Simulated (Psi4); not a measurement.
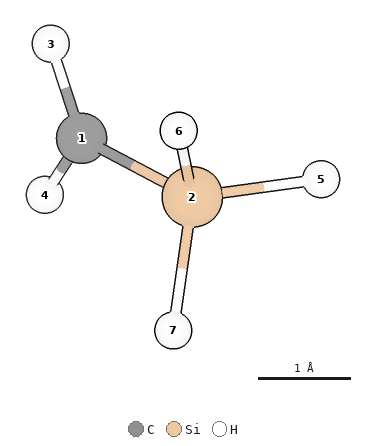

**Figure 1.** The structure as given in the input (ball-and-stick view, seen at a tilt; atoms are numbered from 1 in the order of the input).

**CH₅Si: single-point calculation**

System: CH₅Si, multiplicity 2, SMILES [CH2][SiH3].
Method: CCSD(T)/cc-pVDZ, UHF (Psi4 1.11).

The geometry comes from this level: PBE0-D4/def2-TZVP.

Input file (calc.inp)
```
memory 1600 mb

molecule mol {
  0 2
  C     -0.32616673    -2.08436792     0.08957302
  Si     0.25001077     1.34132760    -0.05480206
  H     -2.15239806    -2.87654111     0.58298051
  H      1.11172588    -3.46726949    -0.38512618
  H     -0.36131564     2.37462985    -2.60612130
  H     -1.36003589     2.68360007     1.81753859
  H      2.95383091     1.90030859     0.46959694
  units au
  symmetry c1
}

set {
  reference uhf
  puream true
  scf_type pk
  num_frozen_docc 6
  d_convergence 0.01
  e_convergence 0.01
  maxiter 150
}

energy_value, wavefunction = energy('ccsd(t)/cc-pVDZ', return_wfn=True)
```

Hardware: 1 thread of Intel Xeon @ 2.50GHz (Skylake/Cascade Lake), 64 GiB of memory available, shared host.

Command:
```bash
psi4 -i calc.inp -o calc.out -n 1
```

Log
```
Psi4 1.11 release

   => Loading Basis Set <=

    Name: CC-PVDZ
    Role: ORBITAL
    Keyword: BASIS

         ---------------------------------------------------------
                                   SCF
                              UHF Reference
                        1 Threads,   1525 MiB Core
         ---------------------------------------------------------

  ==> Geometry <==

    Molecular point group: c1
    Full point group: C1

    Geometry (in Bohr), charge = 0, multiplicity = 2:

       Center              X                  Y                   Z               Mass
    ------------   -----------------  -----------------  -----------------  -----------------
         C           -0.398892794578    -2.376116004629     0.102466115732    12.000000000000
         SI           0.177284705422     1.049579515371    -0.041908964268    27.976926534650
         H           -2.225124124578    -3.168289194629     0.595873605732     1.007825032230
         H            1.038999815422    -3.759017574629    -0.372233084268     1.007825032230
         H           -0.434041704578     2.082881765371    -2.593228204268     1.007825032230
         H           -1.432761954578     2.391851985371     1.830431685732     1.007825032230
         H            2.881104845422     1.608560505371     0.482490035732     1.007825032230

  Running in c1 symmetry.

  Rotational constants: A =      2.23180  B =      0.40239  C =      0.38621 [cm^-1]
  Rotational constants: A =  66907.57703  B =  12063.20013  C =  11578.32774 [MHz]
  Nuclear repulsion =   56.021931234496002

  Charge       = 0
  Multiplicity = 2
  Electrons    = 25
  Nalpha       = 13
  Nbeta        = 12

  ==> Algorithm <==

  SCF Algorithm Type is PK.
  DIIS enabled.
  MOM disabled.
  Fractional occupation disabled.
  Guess Type is SAD.
  Energy threshold   = 1.00e-02
  Density threshold  = 1.00e-02
  Integral threshold = 1.00e-12

  ==> Primary Basis <==

  Basis Set: CC-PVDZ
    Blend: CC-PVDZ
    Number of shells: 29
    Number of basis functions: 57
    Number of Cartesian functions: 59
    Spherical Harmonics?: true
    Max angular momentum: 2

  ==> Integral Setup <==

  Using in-core PK algorithm.
   Calculation information:
      Number of atoms:                   7
      Number of AO shells:              29
      Number of primitives:             97
      Number of atomic orbitals:        59
      Number of basis functions:        57

      Integral cutoff                 1.00e-12
      Number of threads:                 1

  Performing in-core PK
  Using 2734062 doubles for integral storage.
  We computed 94820 shell quartets total.
  Whereas there are 94830 unique shell quartets.

  ==> DiskJK: Disk-Based J/K Matrices <==

    J tasked:                  Yes
    K tasked:                  Yes
    wK tasked:                  No
    Memory [MiB]:             1144
    Schwarz Cutoff:          1E-12

  Minimum eigenvalue in the overlap matrix is 9.2596795637E-03.
  Reciprocal condition number of the overlap matrix is 2.1018328359E-03.
    Using symmetric orthogonalization.

  ==> Pre-Iterations <==

  SCF Guess: Superposition of Atomic Densities via on-the-fly atomic UHF (no occupation information).

   -------------------------
    Irrep   Nso     Nmo
   -------------------------
     A         57      57
   -------------------------
    Total      57      57
   -------------------------

  ==> Iterations <==

                        Total Energy        Delta E     RMS |[F,P]|

   @UHF iter SAD:  -328.88443840143418   -3.28884e+02   0.00000e+00
   @UHF iter   1:  -329.59131316870582   -7.06875e-01   4.43079e-03 DIIS/ADIIS
   @UHF iter   2:  -329.65040072712173   -5.90876e-02   1.84696e-03 DIIS/ADIIS
   @UHF iter   3:  -329.65986376980464   -9.46304e-03   5.87502e-04 DIIS/ADIIS
  Energy and wave function converged.

  ==> Post-Iterations <==

   @Spin Contamination Metric:   9.041939927E-03
   @S^2 Expected:                7.500000000E-01
   @S^2 Observed:                7.590419399E-01
   @S   Expected:                5.000000000E-01
   @S   Observed:                5.000000000E-01

    Orbital Energies [Eh]
    ---------------------

    Alpha Occupied:

       1A    -68.780606     2A    -11.240841     3A     -6.128843
       4A     -4.235252     5A     -4.234914     6A     -4.234645
       7A     -0.951904     8A     -0.705912     9A     -0.589688
      10A     -0.499015    11A     -0.493960    12A     -0.472460
      13A     -0.380364

    Alpha Virtual:

      14A      0.159249    15A      0.189939    16A      0.202939
      17A      0.229415    18A      0.247187    19A      0.249722
      20A      0.422134    21A      0.429383    22A      0.492844
      23A      0.509630    24A      0.534845    25A      0.554878
      26A      0.593718    27A      0.617583    28A      0.628774
      29A      0.733606    30A      0.735739    31A      0.859356
      32A      0.881310    33A      0.940082    34A      1.053523
      35A      1.090113    36A      1.135578    37A      1.169885
      38A      1.226398    39A      1.388701    40A      1.492473
      41A      1.642765    42A      1.682462    43A      1.722249
      44A      1.755596    45A      1.783764    46A      1.852784
      47A      1.867569    48A      1.944707    49A      2.037004
      50A      2.086209    51A      2.125979    52A      2.154926
      53A      2.273427    54A      2.312994    55A      2.407564
      56A      2.778071    57A      2.806948

    Beta Occupied:

       1A    -68.781375     2A    -11.220772     3A     -6.129970
       4A     -4.236382     5A     -4.236144     6A     -4.235950
       7A     -0.870523     8A     -0.698246     9A     -0.575494
      10A     -0.474369    11A     -0.468580    12A     -0.468176

    Beta Virtual:

      13A      0.092360    14A      0.166459    15A      0.189371
      16A      0.229821    17A      0.240316    18A      0.252402
      19A      0.257319    20A      0.422629    21A      0.429651
      22A      0.492572    23A      0.523186    24A      0.542536
      25A      0.575426    26A      0.606712    27A      0.626223
      28A      0.627867    29A      0.751786    30A      0.853714
      31A      0.885019    32A      0.891190    33A      0.946884
      34A      1.079637    35A      1.111739    36A      1.145123
      37A      1.194253    38A      1.269366    39A      1.434346
      40A      1.496573    41A      1.645565    42A      1.700569
      43A      1.735451    44A      1.757960    45A      1.793708
      46A      1.859619    47A      1.885631    48A      1.974642
      49A      2.061799    50A      2.109311    51A      2.133773
      52A      2.157904    53A      2.281228    54A      2.319837
      55A      2.412894    56A      2.784670    57A      2.814119

    Final Occupation by Irrep:
              A
    DOCC [    12 ]
    SOCC [     1 ]
    NA   [    13 ]
    NB   [    12 ]

  @UHF Final Energy:  -329.65986376980464

   => Energetics <=

    Nuclear Repulsion Energy =             56.0219312344960017
    One-Electron Energy =                -566.0979141942186743
    Two-Electron Energy =                 180.4161191899180494
    Total Energy =                       -329.6598637698046446

  UHF NO Occupations:
  HONO-2 :   11  A 1.9990710
  HONO-1 :   12  A 1.9971755
  HONO-0 :   13  A 1.0000000
  LUNO+0 :   14  A 0.0028245
  LUNO+1 :   15  A 0.0009290
  LUNO+2 :   16  A 0.0003527
  LUNO+3 :   17  A 0.0003487

Computation Completed

Properties will be evaluated at   0.000000,   0.000000,   0.000000 [a0]

Properties computed using the SCF density matrix

 Multipole Moments:

 ------------------------------------------------------------------------------------
     Multipole            Electronic (a.u.)      Nuclear  (a.u.)        Total (a.u.)
 ------------------------------------------------------------------------------------

 L = 1.  Multiply by 2.5417464519 to convert [e a0] to [Debye]
 Dipole X            :          0.0336590           -0.0831940           -0.0495351
 Dipole Y            :          0.1169063           -0.4065953           -0.2896890
 Dipole Z            :          0.0367919           -0.0285948            0.0081971
 Magnitude           :                                                    0.2940079

 ------------------------------------------------------------------------------------

	total time  =          3 seconds =       0.05 minutes
 MINTS: Wrapper to libmints.

   Calculation information:
      Number of threads:                 1
      Number of atoms:                   7
      Number of AO shells:              29
      Number of SO shells:              29
      Number of primitives:             97
      Number of atomic orbitals:        59
      Number of basis functions:        57

      Number of irreps:                  1
      Integral cutoff                 1.00e-12
      Number of functions per irrep: [  57 ]

 OEINTS: Overlap, kinetic, potential, dipole, and quadrupole integrals
         stored in file 35.

      Computing two-electron integrals...done
      Computed 1346970 non-zero two-electron integrals.
        Stored in file 33.

	Wfn Parameters:
	--------------------
	Wavefunction         = CCSD_T
	Number of irreps     = 1
	Number of MOs        = 57
	Number of active MOs = 51
	AO-Basis             = NONE
	Semicanonical        = false
	Reference            = UHF
	Print Level          = 1

	IRREP	# MOs	# FZDC	# DOCC	# SOCC	# VIRT	# FZVR
	-----	-----	------	------	------	------	------
	 A	   57	    6	    6	    1	    44	    0
	Transforming integrals...
	IWL integrals will be deleted.
	(OO|OO)...
	Presorting SO-basis two-electron integrals.
	Sorting File: SO Ints (nn|nn) nbuckets = 1
	Constructing frozen core operators
	Starting AA/AB first half-transformation.
	Sorting AA/AB half-transformed integrals.
	Starting BB first half-transformation.
	Sorting BB half-transformed integrals.
	First half integral transformation complete.
	Starting AA second half-transformation.
	Starting AB second half-transformation.
	Starting BB second half-transformation.
	Two-electron integral transformation complete.
	(OO|OV)...
	Starting AA second half-transformation.
	Starting AB second half-transformation.
	Starting BB second half-transformation.
	Two-electron integral transformation complete.
	(OO|VV)...
	Starting AA second half-transformation.
	Starting AB second half-transformation.
	Starting BB second half-transformation.
	Two-electron integral transformation complete.
	(OV|OO)...
	Starting AA/AB first half-transformation.
	Sorting AA/AB half-transformed integrals.
	Starting BB first half-transformation.
	Sorting BB half-transformed integrals.
	First half integral transformation complete.
	Starting AA second half-transformation.
	Starting AB second half-transformation.
	Starting BB second half-transformation.
	Two-electron integral transformation complete.
	(OV|OV)...
	Starting AA second half-transformation.
	Starting AB second half-transformation.
	Starting BB second half-transformation.
	Two-electron integral transformation complete.
	(OV|VV)...
	Starting AA second half-transformation.
	Starting AB second half-transformation.
	Starting BB second half-transformation.
	Two-electron integral transformation complete.
	(VV|OO)...
	Starting AA/AB first half-transformation.
	Sorting AA/AB half-transformed integrals.
	Starting BB first half-transformation.
	Sorting BB half-transformed integrals.
	First half integral transformation complete.
	Starting AA second half-transformation.
	Starting AB second half-transformation.
	Starting BB second half-transformation.
	Two-electron integral transformation complete.
	(VV|OV)...
	Starting AA second half-transformation.
	Starting AB second half-transformation.
	Starting BB second half-transformation.
	Two-electron integral transformation complete.
	(VV|VV)...
	Starting AA second half-transformation.
	Starting AB second half-transformation.
	Starting BB second half-transformation.
	Two-electron integral transformation complete.
	Frozen core energy     =   -354.94216334379996

	Size of irrep 0 of <AB|CD> integrals:      0.895 (MW) /      7.159 (MB)
	Total:                                     0.895 (MW) /      7.159 (MB)

	Size of irrep 0 of <ab|cd> integrals:      0.980 (MW) /      7.841 (MB)
	Total:                                     0.980 (MW) /      7.841 (MB)

	Size of irrep 0 of <Ab|Cd> integrals:      3.920 (MW) /     31.363 (MB)
	Total:                                     3.920 (MW) /     31.363 (MB)

	Size of irrep 0 of <IA|BC> integrals:      0.596 (MW) /      4.770 (MB)
	Total:                                     0.596 (MW) /      4.770 (MB)

	Size of irrep 0 of <ia|bc> integrals:      0.547 (MW) /      4.374 (MB)
	Total:                                     0.547 (MW) /      4.374 (MB)

	Size of irrep 0 of <Ia|Bc> integrals:      0.624 (MW) /      4.990 (MB)
	Total:                                     0.624 (MW) /      4.990 (MB)

	Size of irrep 0 of <iA|bC> integrals:      0.523 (MW) /      4.182 (MB)
	Total:                                     0.523 (MW) /      4.182 (MB)

	Size of irrep 0 of tIjAb amplitudes:       0.083 (MW) /      0.665 (MB)
	Total:                                     0.083 (MW) /      0.665 (MB)

	Nuclear Rep. energy          =     56.02193123449600
	SCF energy                   =   -329.65986376980464
	One-electron energy          =    -53.84308949226192
	Two-electron (AA) energy     =      5.70932178563278
	Two-electron (BB) energy     =      3.81315788156244
	Two-electron (AB) energy     =     13.57897893611321
	Two-electron energy          =     23.10145860330843
	Reference energy             =   -329.66186299825745

	total time  =          1 seconds =       0.02 minutes
            **************************
            *                        *
            *        CCENERGY        *
            *                        *
            **************************

    Nuclear Rep. energy (wfn)     =   56.021931234496002
    SCF energy          (wfn)     = -329.659863769804645
    Reference energy    (file100) = -329.661862998257448

    Input parameters:
    -----------------
    Wave function   =     CCSD_T
    Reference wfn   =     UHF
    Brueckner       =     No
    Memory (Mbytes) =     1600.0
    Maxiter         =    150
    R_Convergence   =     1.0e-07
    E_Convergence   =     1.0e-02
    Restart         =     Yes
    DIIS            =     Yes
    AO Basis        =     NONE
    ABCD            =     NEW
    Cache Level     =     2
    Cache Type      =     LRU
    Print Level     =     1
    Num. of threads =     1
    # Amps to Print =     10
    Print MP2 Amps? =     No
    Analyze T2 Amps =     No
    Print Pair Ener =     No
    Local CC        =     No
    SCS-MP2         =     False
    SCSN-MP2        =     False
    SCS-CCSD        =     False

MP2 correlation energy -0.2236200933718989
                Solving CC Amplitude Equations
                ------------------------------
  Iter             Energy              RMS        T1Diag      D1Diag    New D1Diag    D2Diag
  ----     ---------------------    ---------   ----------  ----------  ----------   --------
     0        -0.223620093371899    0.000e+00    0.000000    0.000000    0.000000    0.000000
     1        -0.255691418061901    6.377e-02    0.008920    0.000000    0.000000    0.000000
     2        -0.266429731988512    2.194e-02    0.012990    0.000000    0.000000    0.000000
     3        -0.267153346831065    7.478e-03    0.014797    0.000000    0.000000    0.000000
     4        -0.267130602759324    3.235e-03    0.015760    0.000000    0.000000    0.000000
     5        -0.267133873953962    1.341e-03    0.016129    0.000000    0.000000    0.000000
     6        -0.267138261455762    4.130e-04    0.016198    0.000000    0.000000    0.000000
     7        -0.267141824218981    1.609e-04    0.016216    0.000000    0.000000    0.000000
     8        -0.267142595877006    5.394e-05    0.016222    0.000000    0.000000    0.000000
     9        -0.267141914110067    1.898e-05    0.016224    0.000000    0.000000    0.000000
    10        -0.267141806259529    7.119e-06    0.016226    0.000000    0.000000    0.000000
    11        -0.267141736072359    2.477e-06    0.016226    0.000000    0.000000    0.000000
    12        -0.267141778497556    6.772e-07    0.016226    0.000000    0.000000    0.000000
    13        -0.267141786247911    2.670e-07    0.016226    0.000000    0.000000    0.000000
    14        -0.267141787528771    1.415e-07    0.016226    0.000000    0.000000    0.000000
    15        -0.267141786849463    6.683e-08    0.016226    0.000000    0.000000    0.000000

    Iterations converged.

    Largest TIA Amplitudes:
              5   1        -0.0132927663
              3   2         0.0130630459
              4   0        -0.0098758025
              4   2        -0.0096860401
              6   2        -0.0074325647
              0   0        -0.0073106480
              4   5        -0.0070992116
              3   0        -0.0068047902
              1   5         0.0063415760
              4  22        -0.0056855019

    Largest Tia Amplitudes:
              4   0         0.0312816239
              3   0        -0.0120473536
              5   2        -0.0105113274
              3   1        -0.0096902054
              2   2         0.0084847041
              0  18        -0.0064788290
              2  19        -0.0061387237
              4  17         0.0059327958
              3  23        -0.0058859080
              3  21         0.0058607728

    Largest TIJAB Amplitudes:
      6   2  18  16         0.0145629783
      6   2  16   4        -0.0142727252
      5   3   2   1         0.0102917545
      6   2  24  13        -0.0093762928
      6   3  16   5        -0.0089908985
      6   0  16   0        -0.0089599307
      6   4  16   5        -0.0088767773
      5   4   2   1        -0.0088222137
      5   4  11   1         0.0086043920
      4   3  11   2        -0.0085164530

    Largest Tijab Amplitudes:
      4   3   1   0         0.0150583689
      5   4   9   0        -0.0134704737
      5   3   9   1        -0.0098911847
      5   4   3   2         0.0097633326
      4   3   3   0        -0.0096833914
      4   3  12   1        -0.0095998591
      5   4   8   7         0.0092098950
      5   1   8   4        -0.0087637973
      5   3  12   2         0.0087405678
      5   3   6   2         0.0084656018

    Largest TIjAb Amplitudes:
      2   2  18  19         0.0307693542
      5   5   1   2        -0.0303869318
      5   5   7   8        -0.0270753077
      2   2   4   5        -0.0244567977
      5   5   3   4        -0.0229254746
      2   2   4  19         0.0219731328
      2   2  18   5        -0.0217452049
      6   4   2   0        -0.0203563011
      3   4   6   7        -0.0200685111
      3   4   2   3        -0.0188748019

    SCF energy       (wfn)                    = -329.659863769804645
    Reference energy (file100)                = -329.661862998257448

    Opposite-spin MP2 correlation energy      =   -0.184002469784995
    Same-spin MP2 correlation energy          =   -0.039617623586904
    Singles MP2 correlation energy            =   -0.000000000000000
    MP2 correlation energy                    =   -0.223620093371899
      * MP2 total energy                      = -329.885483091629339

    Opposite-spin CCSD correlation energy     =   -0.226349676698359
    Same-spin CCSD correlation energy         =   -0.040792110151104
    Singles CCSD correlation energy           =   -0.000000000000000
    CCSD correlation energy                   =   -0.267141786849463
      * CCSD total energy                     = -329.929004785106883

            **************************
            *                        *
            *        CCTRIPLES       *
            *                        *
            **************************

    Wave function   =    CCSD_T
    Reference wfn   =      UHF

    Nuclear Rep. energy (wfn)                =   56.021931234496002
    SCF energy          (wfn)                = -329.659863769804645
    Reference energy    (file100)            = -329.661862998257448
    CCSD energy         (file100)            =   -0.267141786849463
    Total CCSD energy   (file100)            = -329.929004785106883

    Number of ijk index combinations:
    Spin Case AAA:                                  35
    Spin Case BBB:                                  20
    Spin Case AAB:                                 126
    Spin Case ABB:                                 105
    AAA (T) energy                             =   -0.000141678310908
    BBB (T) energy                             =   -0.000070975423272
    AAB (T) energy                             =   -0.003193879269044
    ABB (T) energy                             =   -0.002449337641943
    (T) energy                                   =   -0.005855870645166
      * CCSD(T) total energy                     = -329.934860655752061

    Psi4 run time: 0:00:11.75
```

Key numbers

- outcome: converged
- total energy: −329.934861 hartree
- SCF energy: −329.659864 hartree
- MP2 energy: −329.885483 hartree
- CCSD energy: −329.929005 hartree
- correlation energy: −0.272998 hartree
- (T) correction: −0.005856 hartree
- basis functions: 57
- T1 diagnostic: 0.016
- ⟨S²⟩: 0.759
- wall time: 14 s
- peak memory: 0.3 GiB

These settings are looser than, or depart from, a standard set-up, so the numbers are not reference values for this system.
